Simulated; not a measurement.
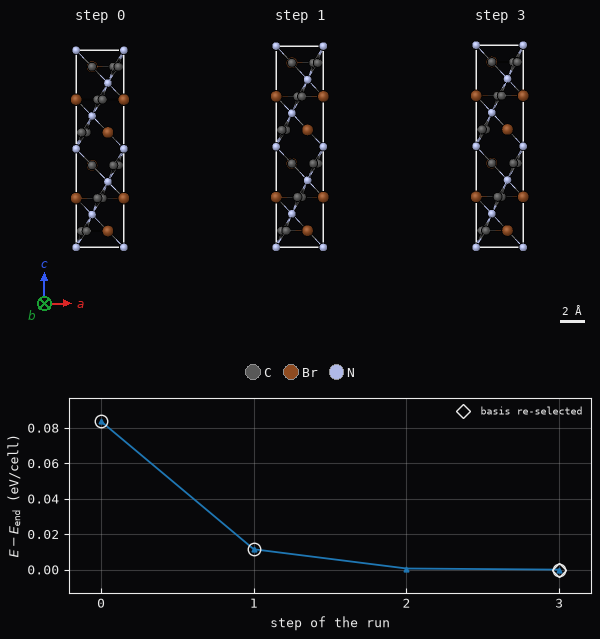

Frames of a relaxation of solid C3BrN (built on the rhombohedral perovskite_167 type) (coarse preliminary run), marked on the history of the run. Style: ball-and-stick. Shown: the conventional cell (3 times the calculation's cell), along the b axis. Lengths and directions refer to the drawn axes.

Case: rhombohedral perovskite type (R-3c, No. 167).

Level of theory: DFT PBE, scalar-relativistic, plane waves, PAW.

Input file:
```yaml
crystal:
  lattice:
    - [2.3329026666, 1.3469019826, 5.56217627]
    - [-2.3329026666, 1.3469019826, 5.56217627]
    - [0.0, -2.6938039651, 5.56217627]
  atoms:
    - { symbol: C, position: [0.6967701143, 0.8032298857, 0.25] }
    - { symbol: C, position: [0.8032298857, 0.25, 0.6967701143] }
    - { symbol: C, position: [0.3032298857, 0.1967701143, 0.75] }
    - { symbol: C, position: [0.75, 0.3032298857, 0.1967701143] }
    - { symbol: C, position: [0.1967701143, 0.75, 0.3032298857] }
    - { symbol: C, position: [0.25, 0.6967701143, 0.8032298857] }
    - { symbol: Br, position: [0.25, 0.25, 0.25] }
    - { symbol: Br, position: [0.75, 0.75, 0.75] }
    - { symbol: "N", position: [0.0, 0.0, 0.0] }
    - { symbol: "N", position: [0.5, 0.5, 0.5] }
basis:
  ecutwfc: 420
kpoints:
  mp_grid: { grid: [6, 6, 6] }
hamiltonian:
  xc: pbe
scf:
  occupations: { method: gaussian, width: 0.1 }
  lower_state_search: "off"
output:
  forces: true
  stress: true
  eigenvalues: true
relax:
  adjacent_minimum: "off"
  f_tol: 0.04
  max_steps: 70
  cell: { stress_tol: 0.4 }
```

Run as
```bash
dft run input.yaml --threads 1 --pin off --max-ram 2560MiB --backend cpu --events-out ev --progress --plain --runs-dir out
```

What happens along the run?

After 2 accepted moves (3 points after the start) the energy has fallen by 83.6 meV per cell of the calculation. The largest force component goes from 0.29 to 0.031 eV/Å. The pressure goes from −0.13 to 0.02 GPa. At 1 point the geometry stayed and the basis and grid were re-selected for the new cell (energy shift of 0.6 meV per cell of the calculation at most each time). The largest moves relative to the cell, 0.049 Å, are those of C1, C2, C3, C4, C5 and C6. C6 goes along +b. Br and N stay in place. Cell: a = b 4.666 → 4.600 Å (−1.4 %), c 16.687 → 17.120 Å (+2.6 %). Volume −0.3 %. Near-neighbour distances that change, for instance: C1–Br7 2.085 → 2.104 Å, C1–N10 1.952 → 1.959 Å. The space group stays R-3c (No. 167). The run took 36 s on 1 thread of Arm Neoverse V1, with other jobs on the host, peak memory 0.43 GiB. Energy changes below include the shifts from bases selected anew. From step 0 to 1: C atoms move most (0.03 Å), volume −0.2 %, energy −72.1 meV per cell of the calculation. From step 1 to 3: C atoms move most (0.02 Å), volume −0.1 %, energy −11.5 meV per cell of the calculation.
